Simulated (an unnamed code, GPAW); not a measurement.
# Ir chain with a Sn atom bridging one bond: current against bias, fitted and tested on a withheld row

System: Ir chain with a Sn atom bridging one bond, 16 Ir and 1 Sn in the cell. Cell as run: a = 9.000, b = 9.000, c = 37.000 Å, angles 90.0, 90.0, 90.0°, 17 atoms.

Method: unnamed-code plane waves; relaxation of the junction with the lead ends held; PAW set soft_1; GPAW LCAO, PAW setups; Landauer transmission from Green's functions with principal layers (ASE), zero bias (GPAW 26.7.0). Settings shared by all rows: DZP basis, PBE, grid spacing 0.2 Å, smearing width 0.1 eV, energies (-2, 2, 0.025) eV, broadening 0.0001 eV, 1×1×2 SCF mesh, 10 k-points along the leads, period 11.5 Å, temperature 300 K. The run had no spin polarisation, so a magnetic state, which chains and small molecules with open shells often have, wasn't tested. Spin-orbit coupling is left out, which matters for the heavy atoms here. The currents use the zero-bias T(E) throughout, which holds only while the bias is small against the distance to the nearest feature.

Current through one cell, from the zero-bias transmission. not self-consistent under bias; the bias window is split evenly.

The table, with one value held back:

```tsv
bias (V)	current (μA)
0.1	24.6
0.2	48.2
0.5	112.6
1	?
1.5	336.7
2	429.9
```

**Question.** What current should the row at bias = 1 V hold? Fit a suitable law to the other rows.

**Law.** With a transmission fixed at zero bias and a window split evenly, the current is odd in the bias: the first term is the conductance and the next ones follow the change of the transmission across the window. In symbols, I = c1 V + c3 V³ + c5 V⁵, with current in μA.

**Fit.** Least squares on 5 rows gives c1 = 228.385, c3 = 0.25794 and c5 = -0.90339.

```tsv
bias (V)	computed	fit	computed − fit
0.1	24.6	22.84	1.76
0.2	48.2	45.68	2.52
0.5	112.6	114.20	-1.60
1.5	336.7	336.59	0.11
2	429.9	429.93	-0.03
```

In this fit the linear term is a conductance of 2.95 G₀ (G₀ = 77.48 μS).

**Prediction.** At bias = 1 V the law predicts 227.74 μA. The computed value is 221.6 μA, 6.14 below the prediction (2.7 % of it). The row lies between fitted rows, so this is an interpolation. The miss is 4 times the rms residual of the fit, 1.55.

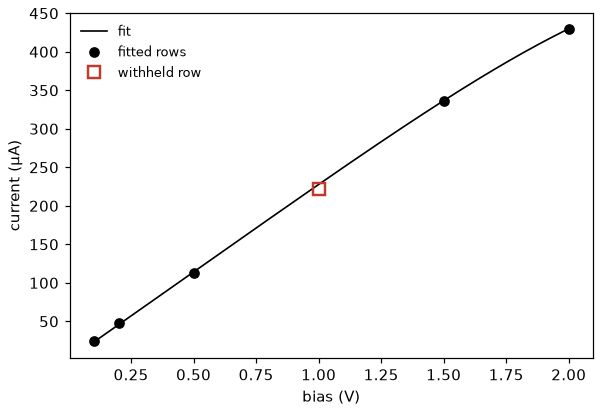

The rows, the fitted law and the withheld row.

Run time: 3.1 min on 1 thread of AMD EPYC 9R14 (Zen 4), shared host (GPAW, transmission, PBE, LCAO, SnIr16, 17 atoms, k-mesh 1×1×2, basis dzp, transverse mesh 1×1).

[Logs are printed without paths, hosts, clocks, repeated set-up lines and the standing remarks that a program may print on its own settings, such as how far it seeks lower states.]

[Hosts, paths, dates, database ids (printed as entryN), source tags and the programs' standing remarks are cut or masked in the printed files.]
